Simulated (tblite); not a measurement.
Run report: C4H12FPSi2, geometry relaxation (part 1 of 3)

- system: C4H12FPSi2
- method: GFN2-xTB geometry optimisation, gas phase (tblite 0.8.0)

It belongs to a series of runs on one base structure; here: C-C bond made double.

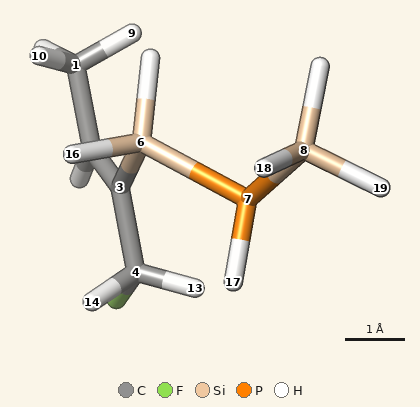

**Figure 1.** The structure as given in the input (stick view, seen at a tilt; atoms are numbered from 1 in the order of the input).

## The input
```
{"job": {"kind": "relax", "xc": "GFN2-xTB", "basis": "xTB"}, "charge": 0, "multiplicity": 1}
C     -2.238500     1.923400    -0.508000
C     -2.295000     0.463100    -0.637100
C     -1.263600    -0.277500    -0.221800
C     -1.349400    -1.756300    -0.370000
F     -2.559300    -2.166900    -0.919900
Si     0.265400     0.424700     0.507000
P      1.876200    -0.826500    -0.278000
Si     3.901500    -0.135800     0.091300
H     -1.499300     2.320800    -1.245500
H     -1.960600     2.173200     0.542100
H     -3.272400     2.292300    -0.753300
H     -3.181200    -0.011500    -1.052600
H     -0.501400    -2.187000    -0.903900
H     -1.393100    -2.153800     0.694100
H      0.343700     1.831600     0.080200
H      0.089400     0.391800     1.966600
H      1.685100    -2.194200     0.165000
H      4.363400    -0.354800     1.481700
H      4.809800    -0.982300    -0.723900
H      4.174100     1.236400    -0.326800
```

The first line tells a small driver script what to run in tblite; the rest is the geometry in Å.

Machine: 1 CPU thread, shared host.

Launched with:
```bash
OMP_NUM_THREADS=1 python <driver script> task.json out
```

## Output
```
step      E/eV     max force
  0    -689.51341    1.892
  1    -689.73751    1.218
  2    -689.84871    0.950
  3    -689.92603    1.006
  4    -690.04813    0.678
  5    -690.10447    0.545
  6    -690.14490    0.439
  7    -690.17594    0.364
  8    -690.19522    0.297
  9    -690.20775    0.243
 10    -690.21630    0.198
 11    -690.22315    0.214
 12    -690.22949    0.185
 13    -690.23592    0.271
 14    -690.24277    0.292
 15    -690.24906    0.234
 16    -690.25415    0.195
 17    -690.25823    0.141
 18    -690.26199    0.143
 19    -690.26616    0.152
 20    -690.27062    0.196
 21    -690.27478    0.206
 22    -690.27832    0.159
 23    -690.28117    0.117
 24    -690.28324    0.099
 25    -690.28454    0.076
 26    -690.28538    0.073
 27    -690.28616    0.070
 28    -690.28712    0.075
 29    -690.28827    0.071
 30    -690.28940    0.070
 31    -690.29030    0.065
 32    -690.29105    0.063
 33    -690.29179    0.076
 34    -690.29255    0.077
 35    -690.29337    0.070
 36    -690.29435    0.089
 37    -690.29551    0.088
 38    -690.29665    0.073
 39    -690.29749    0.059
 40    -690.29806    0.057
 41    -690.29857    0.058
 42    -690.29916    0.057
 43    -690.29979    0.057
 44    -690.30042    0.054
 45    -690.30106    0.068
 46    -690.30173    0.073
 47    -690.30238    0.057
 48    -690.30296    0.051
 49    -690.30354    0.057
 50    -690.30427    0.067
 51    -690.30522    0.081
 52    -690.30622    0.074
 53    -690.30706    0.051
 54    -690.30780    0.062
 55    -690.30865    0.076
 56    -690.30969    0.074
 57    -690.31072    0.067
 58    -690.31161    0.065
 59    -690.31246    0.068
 60    -690.31342    0.094
 61    -690.31437    0.089
 62    -690.31511    0.054
 63    -690.31557    0.047
 64    -690.31594    0.047
 65    -690.31628    0.063
 66    -690.31668    0.060
 67    -690.31704    0.047
 68    -690.31749    0.043
 69    -690.31776    0.043
 70    -690.31822    0.048
 71    -690.31848    0.034
 72    -690.31865    0.025
 73    -690.31879    0.032
 74    -690.31897    0.037
 75    -690.31921    0.041
 76    -690.31954    0.050
 77    -690.31994    0.057
 78    -690.32042    0.051
 79    -690.32099    0.052
 80    -690.32172    0.082
 81    -690.32246    0.075
 82    -690.32324    0.092
 83    -690.32404    0.083
 84    -690.32547    0.094
 85    -690.32658    0.119
 86    -690.32890    0.119
 87    -690.33049    0.103
 88    -690.33187    0.120
 89    -690.33333    0.102
 90    -690.33572    0.108
 91    -690.33808    0.122
 92    -690.34051    0.110
 93    -690.34211    0.081
 94    -690.33990    0.337
 95    -690.34454    0.095
 96    -690.34550    0.076
 97    -690.34821    0.150
 98    -690.34924    0.075
 99    -690.35133    0.075
100    -690.35241    0.078
101    -690.35350    0.074
102    -690.35486    0.135
103    -690.35647    0.137
104    -690.35817    0.109
105    -690.35997    0.096
106    -690.36095    0.086
107    -690.36189    0.089
108    -690.36278    0.062
109    -690.36378    0.094
110    -690.36483    0.069
111    -690.36565    0.056
112    -690.36652    0.058
113    -690.36713    0.049
114    -690.36792    0.044
115    -690.36832    0.047
116    -690.36856    0.041
117    -690.36876    0.038
118    -690.36911    0.043
119    -690.36948    0.049
120    -690.36978    0.046
121    -690.36998    0.045
122    -690.37014    0.049
123    -690.37031    0.051
124    -690.37052    0.034
125    -690.37073    0.028
126    -690.37095    0.024
127    -690.37116    0.024
128    -690.37133    0.030
129    -690.37146    0.029
130    -690.37157    0.027
131    -690.37169    0.022
132    -690.37189    0.029
133    -690.37205    0.038
134    -690.37230    0.040
135    -690.37252    0.034
136    -690.37273    0.034
137    -690.37291    0.039
138    -690.37309    0.034
139    -690.37326    0.030
140    -690.37342    0.043
141    -690.37361    0.037
142    -690.37382    0.037
143    -690.37412    0.033
144    -690.37435    0.036
145    -690.37461    0.029
146    -690.37479    0.030
147    -690.37492    0.026
148    -690.37503    0.027
149    -690.37514    0.026
150    -690.37525    0.021
151    -690.37534    0.026
152    -690.37544    0.024
153    -690.37556    0.024
154    -690.37568    0.021
155    -690.37575    0.015
156    -690.37581    0.018
157    -690.37587    0.017
158    -690.37593    0.018
159    -690.37598    0.014
160    -690.37600    0.022
161    -690.37603    0.014
162    -690.37606    0.012
163    -690.37611    0.011
164    -690.37613    0.011
165    -690.37618    0.013
166    -690.37622    0.014
167    -690.37628    0.016
168    -690.37632    0.016
169    -690.37635    0.014
170    -690.37638    0.014
171    -690.37642    0.015
172    -690.37647    0.014
173    -690.37652    0.019
174    -690.37657    0.023
175    -690.37666    0.024
176    -690.37678    0.025
177    -690.37692    0.025
178    -690.37703    0.024
179    -690.37709    0.018
180    -690.37714    0.016
181    -690.37721    0.016
182    -690.37727    0.017
183    -690.37733    0.013
184    -690.37736    0.011
185    -690.37739    0.009
```

## Trajectory as extended XYZ (Å, eV, eV/Å), 24 of the 186 frames kept, from step=0 to step=185
```
20
Properties=species:S:1:pos:R:3:forces:R:3 step=0 energy=-689.51341
C    -2.2385    1.9234   -0.5080   -1.0750   0.9680  -0.2010
C    -2.2950    0.4631   -0.6371    0.6270  -0.8430   0.2510
C    -1.2636   -0.2775   -0.2218   -1.3960  -0.4640  -1.1360
C    -1.3494   -1.7563   -0.3700   -0.7740  -0.4590   1.6640
F    -2.5593   -2.1669   -0.9199    0.7780   0.0020  -0.1130
Si    0.2654    0.4247    0.5070    0.3590   0.4930   0.8530
P     1.8762   -0.8265   -0.2780   -0.4320  -1.2320  -1.0660
Si    3.9015   -0.1358    0.0913    1.3650  -0.4520   0.5150
H    -1.4993    2.3208   -1.2455   -0.6880   0.0100   0.7410
H    -1.9606    2.1732    0.5421   -0.2650   0.2180  -0.9900
H    -3.2724    2.2923   -0.7533    1.1340   0.2070   0.3260
H    -3.1812   -0.0115   -1.0526    0.2160   0.2040   0.0160
H    -0.5014   -2.1870   -0.9039   -0.2390  -0.1020  -0.2030
H    -1.3931   -2.1538    0.6941    0.2720  -0.0730  -0.9220
H     0.3437    1.8316    0.0802    0.4940  -0.2620   0.0300
H     0.0894    0.3918    1.9666    0.0840   0.0770   0.1320
H     1.6851   -2.1942    0.1650    0.3500   1.3980   0.1080
H     4.3634   -0.3548    1.4817   -0.1390   0.1730  -0.1360
H     4.8098   -0.9823   -0.7239   -0.3190   0.0890   0.0830
H     4.1741    1.2364   -0.3268   -0.3510   0.0500   0.0470
20
Properties=species:S:1:pos:R:3:forces:R:3 step=8 energy=-690.19522
C    -2.3041    1.9569   -0.5254    0.1290  -0.0520   0.0280
C    -2.3077    0.4602   -0.6379    0.1540   0.0790   0.1580
C    -1.3020   -0.3100   -0.2187   -0.2150   0.1520  -0.0240
C    -1.3779   -1.8047   -0.3174    0.0430  -0.0210  -0.1980
F    -2.5227   -2.2425   -0.9429    0.0210  -0.0010   0.1170
Si    0.3004    0.3738    0.5315   -0.1890  -0.0090  -0.0230
P     1.8904   -0.8227   -0.4988   -0.1060  -0.1290   0.1610
Si    3.9406   -0.1980    0.1115    0.1880  -0.0440  -0.0020
H    -1.5673    2.3815   -1.2125   -0.1490  -0.0320   0.0240
H    -2.0079    2.2556    0.4822   -0.0890  -0.0140  -0.1070
H    -3.2761    2.3925   -0.7483    0.0390  -0.1410  -0.0190
H    -3.1899    0.0043   -1.0772    0.0960   0.0690   0.0290
H    -0.5408   -2.2115   -0.9081   -0.0410   0.1030   0.0910
H    -1.3643   -2.2525    0.6847   -0.0440  -0.0530  -0.0440
H     0.4940    1.7588    0.0985    0.1470  -0.0010   0.0060
H     0.1317    0.3967    2.0067    0.1990  -0.1150  -0.1880
H     1.7665   -1.9746    0.2661    0.1100   0.1660  -0.0180
H     4.3426   -0.3306    1.5263   -0.1710  -0.0360  -0.1930
H     4.8122   -1.0244   -0.7437   -0.0770   0.0570   0.1730
H     4.0769    1.2016   -0.2895   -0.0430   0.0220   0.0280
20
Properties=species:S:1:pos:R:3:forces:R:3 step=16 energy=-690.25415
C    -2.3143    1.9612   -0.5231    0.0060   0.0320  -0.0230
C    -2.3103    0.4706   -0.6194    0.0280   0.0530   0.0000
C    -1.3186   -0.3115   -0.2036   -0.0790   0.1510   0.0620
C    -1.3929   -1.8050   -0.3175    0.0890   0.0320  -0.0870
F    -2.5351   -2.2536   -0.9359    0.0370   0.0720   0.0330
Si    0.2992    0.3760    0.5005    0.0730  -0.0800   0.0360
P     1.8825   -0.8385   -0.5052    0.0130  -0.1900  -0.0440
Si    3.9250   -0.1832    0.0879    0.0860  -0.0280   0.0390
H    -1.6033    2.3941   -1.2264   -0.0120  -0.0160  -0.0100
H    -2.0317    2.2937    0.4746   -0.0230  -0.0360  -0.0360
H    -3.2997    2.3485   -0.7606   -0.0490   0.0500   0.0220
H    -3.1882    0.0353   -1.0786   -0.0200  -0.0910   0.0360
H    -0.5436   -2.1652   -0.9124   -0.0050  -0.0850  -0.0320
H    -1.3659   -2.2809    0.6704   -0.0090   0.0150   0.0150
H     0.5906    1.7536    0.0980   -0.0480   0.0100  -0.0060
H     0.2513    0.3213    1.9710    0.0550  -0.0250  -0.0140
H     1.8284   -1.9304    0.3350   -0.0120   0.0280   0.0010
H     4.2536   -0.3587    1.5082   -0.0840   0.0280  -0.0340
H     4.8207   -1.0447   -0.6991   -0.0660   0.1130   0.0490
H     4.0470    1.2282   -0.2765    0.0190  -0.0320  -0.0070
20
Properties=species:S:1:pos:R:3:forces:R:3 step=24 energy=-690.28324
C    -2.3424    1.9713   -0.5343    0.0410   0.0250   0.0340
C    -2.3122    0.4813   -0.6056    0.0440   0.0150  -0.0140
C    -1.3050   -0.2842   -0.1933   -0.0300   0.0340  -0.0600
C    -1.3809   -1.7760   -0.3238   -0.0050  -0.0640  -0.0510
F    -2.5351   -2.2033   -0.9309   -0.0400  -0.0200  -0.0150
Si    0.3447    0.3489    0.4754    0.0380  -0.0200   0.0260
P     1.8890   -0.9246   -0.5323   -0.0400  -0.0630   0.0260
Si    3.8928   -0.1735    0.0850    0.0860  -0.0470   0.0160
H    -1.6394    2.3996   -1.2482   -0.0230   0.0070  -0.0060
H    -2.0519    2.3066    0.4579    0.0200   0.0540   0.0250
H    -3.3334    2.3557   -0.7584   -0.0110  -0.0340  -0.0070
H    -3.1840    0.0128   -1.0437   -0.0370  -0.0200   0.0230
H    -0.5484   -2.1550   -0.9316    0.0170   0.0170  -0.0180
H    -1.3526   -2.2628    0.6572    0.0140  -0.0040   0.0750
H     0.6098    1.7369    0.0984    0.0120   0.0280  -0.0200
H     0.3727    0.2503    1.9435    0.0000  -0.0030  -0.0070
H     1.8536   -1.9418    0.4028   -0.0130   0.0310  -0.0570
H     4.1435   -0.3574    1.5169   -0.0230   0.0500   0.0070
H     4.8309   -1.0094   -0.6695    0.0070   0.0410   0.0170
H     4.0430    1.2352   -0.2782   -0.0570  -0.0270   0.0060
20
Properties=species:S:1:pos:R:3:forces:R:3 step=32 energy=-690.29105
C    -2.3416    1.9797   -0.5293   -0.0010   0.0040  -0.0070
C    -2.3043    0.4890   -0.5999    0.0100   0.0030   0.0420
C    -1.2918   -0.2806   -0.2116   -0.0070   0.0210   0.0060
C    -1.3783   -1.7736   -0.3342    0.0030  -0.0260  -0.0140
F    -2.5396   -2.2052   -0.9250   -0.0210   0.0160  -0.0100
Si    0.3632    0.3386    0.4608    0.0330  -0.0190  -0.0060
P     1.8972   -0.9575   -0.5397   -0.0490  -0.0340   0.0110
Si    3.8895   -0.1888    0.0930    0.0270   0.0190   0.0070
H    -1.6574    2.4131   -1.2580   -0.0040  -0.0040  -0.0050
H    -2.0450    2.3365    0.4552    0.0070  -0.0300  -0.0150
H    -3.3426    2.3392   -0.7482   -0.0160   0.0400   0.0150
H    -3.1891    0.0150   -1.0082   -0.0050   0.0200  -0.0070
H    -0.5519   -2.1566   -0.9475    0.0060  -0.0090   0.0020
H    -1.3439   -2.2450    0.6550    0.0310  -0.0350   0.0310
H     0.6216    1.7307    0.0886    0.0270  -0.0080  -0.0120
H     0.4030    0.2285    1.9300   -0.0220   0.0080  -0.0450
H     1.8449   -1.9631    0.4054    0.0010   0.0090  -0.0400
H     4.1011   -0.3226    1.5357    0.0210  -0.0110   0.0020
H     4.8630   -0.9864   -0.6570   -0.0090   0.0050   0.0620
H     3.9968    1.2196   -0.2779   -0.0320   0.0310  -0.0200
20
Properties=species:S:1:pos:R:3:forces:R:3 step=40 energy=-690.29806
C    -2.3419    1.9900   -0.5226    0.0170  -0.0200  -0.0020
C    -2.3005    0.4978   -0.5836   -0.0160  -0.0180   0.0100
C    -1.2824   -0.2785   -0.2222    0.0010   0.0220   0.0020
C    -1.3742   -1.7738   -0.3395   -0.0070   0.0170  -0.0180
F    -2.5483   -2.1955   -0.9116   -0.0100  -0.0250   0.0190
Si    0.3868    0.3229    0.4252    0.0290  -0.0070   0.0190
P     1.9104   -1.0006   -0.5571   -0.0560   0.0080   0.0020
Si    3.8727   -0.1816    0.1089    0.0030  -0.0070   0.0110
H    -1.6816    2.4203   -1.2746    0.0210  -0.0040   0.0120
H    -2.0217    2.3532    0.4517    0.0260  -0.0140  -0.0140
H    -3.3499    2.3476   -0.7186    0.0160  -0.0030   0.0330
H    -3.1979    0.0300   -0.9688   -0.0210  -0.0330  -0.0170
H    -0.5596   -2.1643   -0.9653   -0.0160   0.0290  -0.0130
H    -1.3170   -2.2486    0.6492   -0.0250   0.0150  -0.0160
H     0.6666    1.7135    0.0611    0.0150  -0.0210  -0.0280
H     0.4133    0.2137    1.8941    0.0040   0.0130  -0.0150
H     1.8339   -2.0038    0.3875    0.0300   0.0120  -0.0120
H     4.0759   -0.2916    1.5539   -0.0120   0.0170   0.0280
H     4.8970   -0.9622   -0.5860   -0.0090   0.0060   0.0020
H     3.9135    1.2223   -0.2943    0.0130   0.0120  -0.0030
```

The GFN2-xTB geometry optimisation behind this (20 atoms in its input) took 1.9 s of wall time on one thread of Arm Neoverse V1, with a peak memory of 0.18 GiB. The machine was shared, so the time is rough.
